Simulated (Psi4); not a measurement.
# UMP2/pcseg-1 (density fitting, density fitting for correlation, sweep point 2) run of GaHClO (SMILES [O][GaH][Cl])

Aim: the vertical electron affinity of GaHClO at UMP2/pcseg-1 (density fitting, density fitting for correlation, sweep point 2), from 2 runs. The job is set up through a Python script.

Program for the calculation: Psi4 1.11.

2 further runs of the same task are left out: 2 that didn't finish.

## 1. The structure to begin with

GaHClO has 4 atoms, charge 0, and is taken as a doublet. As SMILES, `[O][GaH][Cl]`. The coordinates come from a PBE0-D4/def2-TZVP relaxation.

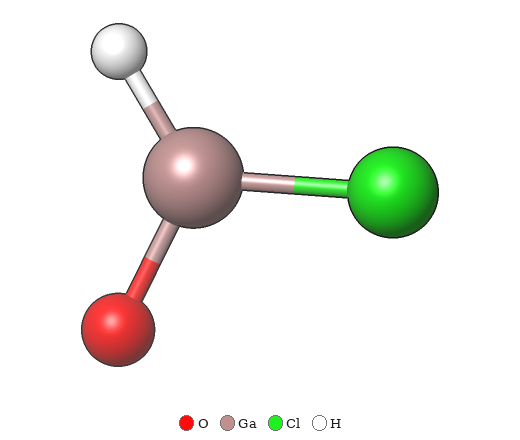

Viewed from a chosen angle; oxygen red, gallium pink, chlorine green, hydrogen white.

## 2. The energy at UMP2/pcseg-1 (density fitting, density fitting for correlation, sweep point 2)

job.py reads:

```python
import psi4

psi4.set_memory(1600000000)
psi4.set_num_threads(1)
psi4.set_output_file('run.log', False)

geom = psi4.geometry("""
0 2
O     -1.739800    -0.117700    -0.212200
Ga     0.030900     0.144300    -0.061200
Cl     1.050700    -1.557300     0.708800
H      0.713700     1.470500    -0.455700
symmetry c1
""")

psi4.set_options({
    'reference': 'uhf',
    'puream': True,
    'scf_type': 'df',
    'num_frozen_docc': 15,
    'maxiter': 150,
})

E, wfn = psi4.energy("mp2/pcseg-1", molecule=geom, return_wfn=True)
print(f'total energy {E:.8f} hartree = {E * 27.211386:.5f} eV')
```

Started as:

```bash
python job.py
```

run.log:

```text
[...]
  Running in c1 symmetry.
[...]
  Nuclear repulsion =  240.936454910321658
[...]
  Multiplicity = 2
[...]
  Nalpha       = 29
  Nbeta        = 28
[...]
    Number of basis functions: 64
[...]
   @DF-UHF iter   1: -2457.02518768237269   -4.24270e+00   1.73445e-02 DIIS/ADIIS
[...]
   @DF-UHF iter  24: -2457.90875466552598   -1.45519e-10   8.49184e-09 DIIS
[...]
   @S^2 Observed:                7.582449728E-01
[...]
    Orbital Energies [Eh]
    ---------------------
    Alpha Occupied:
       1A   -378.804850     2A   -104.796882     3A    -48.191181
       4A    -42.555787     5A    -42.553256     6A    -42.552396
       7A    -20.605554     8A    -10.541199     9A     -8.020530
      10A     -8.018074    11A     -8.017905    12A     -6.468650
      13A     -4.585085    14A     -4.582297    15A     -4.580083
      16A     -1.372851    17A     -1.299482    18A     -1.294296
      19A     -1.292698    20A     -1.290100    21A     -1.264628
      22A     -1.081428    23A     -0.648013    24A     -0.643304
      25A     -0.551492    26A     -0.547031    27A     -0.503513
      28A     -0.478859    29A     -0.467932
    Alpha Virtual:
[...]
  @DF-UHF Final Energy: -2457.90875466552598
   => Energetics <=
    Nuclear Repulsion Energy =            240.9364549103216575
    One-Electron Energy =               -3903.4279011351909503
    Two-Electron Energy =                1204.5826915593434023
    Total Energy =                      -2457.9087546655259757
  UHF NO Occupations:
  HONO-2 :   27  A 1.9986601
  HONO-1 :   28  A 1.9981329
[...]
 Multipole Moments:
 ------------------------------------------------------------------------------------
     Multipole            Electronic (a.u.)      Nuclear  (a.u.)        Total (a.u.)
 ------------------------------------------------------------------------------------
 L = 1.  Multiply by 2.5417464519 to convert [e a0] to [Debye]
 Dipole X            :          0.3584407            0.1307370            0.4891777
 Dipole Y            :          1.3466020           -0.5616012            0.7850007
 Dipole Z            :         -0.4448787            0.2243643           -0.2205144
 Magnitude           :                                                    0.9508667
[...]
```

The script printed:

```text
total energy -2458.25440466 hartree = -66892.50949 eV
```

It took 6.3 s on 1 thread of AMD EPYC, shared host; peak memory 0.21 GiB.

## 3. The singlet anion

calc.py reads:

```python
import psi4

psi4.set_memory('1600 MB')
psi4.set_num_threads(1)
psi4.core.set_output_file('clgaho.out', False)

geom = psi4.geometry("""
-1 1
O     -1.739800    -0.117700    -0.212200
Ga     0.030900     0.144300    -0.061200
Cl     1.050700    -1.557300     0.708800
H      0.713700     1.470500    -0.455700
units angstrom
symmetry c1
""")

options = {'basis': 'pcseg-1', 'puream': True, 'scf_type': 'df', 'num_frozen_docc': 15}
psi4.set_options(options)

result = psi4.energy('mp2')
print(f'mp2 energy: {result:.10f} Eh')
for k, v in sorted(psi4.core.scalar_variables().items()):
    print(f'{k:45s} {v:18.10f}')
```

Started as:

```bash
python calc.py
```

clgaho.out:

```text
[...]
  Running in c1 symmetry.
[...]
  Nuclear repulsion =  240.936454910321658
[...]
  Multiplicity = 1
[...]
  Nalpha       = 29
  Nbeta        = 29
[...]
    Number of basis functions: 64
[...]
   @DF-RHF iter   1: -2457.27349778967528   -4.49101e+00   1.65768e-02 ADIIS/DIIS
[...]
   @DF-RHF iter  14: -2457.92732586910961   -4.54747e-13   3.76257e-09 DIIS
[...]
    Orbital Energies [Eh]
    ---------------------
    Doubly Occupied:
       1A   -378.546142     2A   -104.603026     3A    -47.932619
       4A    -42.297342     5A    -42.294818     6A    -42.293502
       7A    -20.226546     8A    -10.347966     9A     -7.827152
      10A     -7.825213    11A     -7.824967    12A     -6.210324
      13A     -4.327106    14A     -4.324696    15A     -4.319779
      16A     -1.045855    17A     -1.044961    18A     -1.036670
      19A     -1.035014    20A     -1.030695    21A     -0.901598
      22A     -0.879606    23A     -0.405488    24A     -0.317403
      25A     -0.296596    26A     -0.288030    27A     -0.190204
      28A     -0.155705    29A     -0.144558
[...]
  @DF-RHF Final Energy: -2457.92732586910961
   => Energetics <=
    Nuclear Repulsion Energy =            240.9364549103216575
    One-Electron Energy =               -3917.7803976756958946
    Two-Electron Energy =                1218.9166168962644861
    Total Energy =                      -2457.9273258691100636
[...]
 Multipole Moments:
 ------------------------------------------------------------------------------------
     Multipole            Electronic (a.u.)      Nuclear  (a.u.)        Total (a.u.)
 ------------------------------------------------------------------------------------
 L = 1.  Multiply by 2.5417464519 to convert [e a0] to [Debye]
 Dipole X            :          2.0294239            0.1307370            2.1601609
 Dipole Y            :          0.8703488           -0.5616012            0.3087476
 Dipole Z            :         -0.0356980            0.2243643            0.1886663
 Magnitude           :                                                    2.1902546
[...]
```

Standard output:

```text
mp2 energy: -2458.3558992648 Eh
CURRENT CORRELATION ENERGY                         -0.4285733957
CURRENT ENERGY                                  -2458.3558992648
CURRENT REFERENCE ENERGY                        -2457.9273258691
CUSTOM SCS-MP2 CORRELATION ENERGY                  -0.4121518101
CUSTOM SCS-MP2 TOTAL ENERGY                     -2458.3394776792
DD SOLVATION ENERGY                                 0.0000000000
HF KINETIC ENERGY                                2460.1150756153
HF POTENTIAL ENERGY                             -4918.0424014844
HF TOTAL ENERGY                                 -2457.9273258691
HF VIRIAL RATIO                                     1.9991107124
MP2 CORRELATION ENERGY                             -0.4285733957
MP2 DOUBLES ENERGY                                 -0.4285733957
MP2 OPPOSITE-SPIN CORRELATION ENERGY               -0.3107238595
MP2 SAME-SPIN CORRELATION ENERGY                   -0.1178495362
MP2 SINGLES ENERGY                                 -0.0000000000
MP2 TOTAL ENERGY                                -2458.3558992648
NUCLEAR REPULSION ENERGY                          240.9364549103
ONE-ELECTRON ENERGY                             -3917.7803976757
PCM POLARIZATION ENERGY                             0.0000000000
PE ENERGY                                           0.0000000000
SCF ITERATION ENERGY                            -2457.9273258691
SCF ITERATIONS                                     14.0000000000
SCF TOTAL ENERGY                                -2457.9273258691
SCS-MP2 CORRELATION ENERGY                         -0.4121518101
SCS-MP2 TOTAL ENERGY                            -2458.3394776792
TWO-ELECTRON ENERGY                              1218.9166168963
```

Run time: 5.4 s. Hardware: 1 thread of AMD EPYC, shared host; peak memory 0.22 GiB.

## 4. Results

At UMP2/pcseg-1 (density fitting, density fitting for correlation, sweep point 2), 15 core orbitals frozen:

```
                                                                  quantity           value
                                              doublet GaHClO: total energy  -2458.25440 Eh
doublet GaHClO: HOMO energy (Hartree–Fock orbitals) (highest over α and β)       -12.59 eV
 doublet GaHClO: LUMO energy (Hartree–Fock orbitals) (lowest over α and β)         1.24 eV
              doublet GaHClO: correlation energy (15 core orbitals frozen)      -345.6 mEh
                         doublet GaHClO: ⟨S²⟩ of the reference determinant           0.758
                                               singlet anion: total energy  -2458.35590 Eh
                        singlet anion: HOMO energy (Hartree–Fock orbitals)        -3.93 eV
                        singlet anion: LUMO energy (Hartree–Fock orbitals)         6.95 eV
      singlet anion: HOMO–LUMO gap (to an unbound level, set by the basis)        10.89 eV
               singlet anion: correlation energy (15 core orbitals frozen)      -428.6 mEh
                         vertical electron affinity (to the singlet anion)        2.762 eV
```

What this shows: At fixed nuclei the extra electron is bound by 2.76 eV (64 kcal/mol).
